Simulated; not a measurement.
# Rb on the Al(100) surface

Rb atoms on one face of an Al(100) slab of four planes, one for every four atoms of the outermost plane. The atoms were relaxed with LDA. Deeper planes are drawn paler.

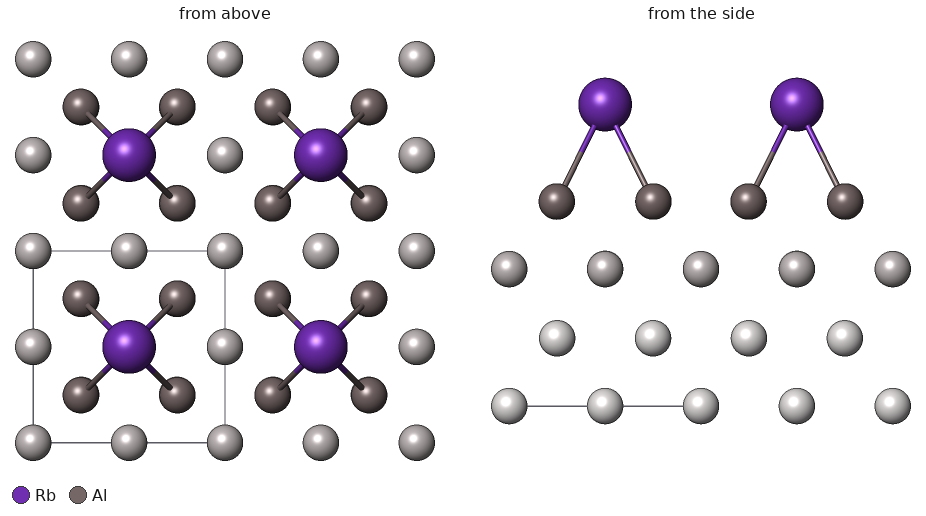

Each Rb sits in a hollow between four atoms, 2.90 Å above the outermost plane of Al, with Rb–Al distances of 3.54 Å. Whether another site would be lower in energy isn't told by this run.

Cost of the run (relaxation of atoms and DOS, LDA, RbAl16, 17 atoms, k-mesh 5×5×1, cutoff 420 eV): 2.8 min of wall time on 2 threads of Arm Neoverse N1, shared host.
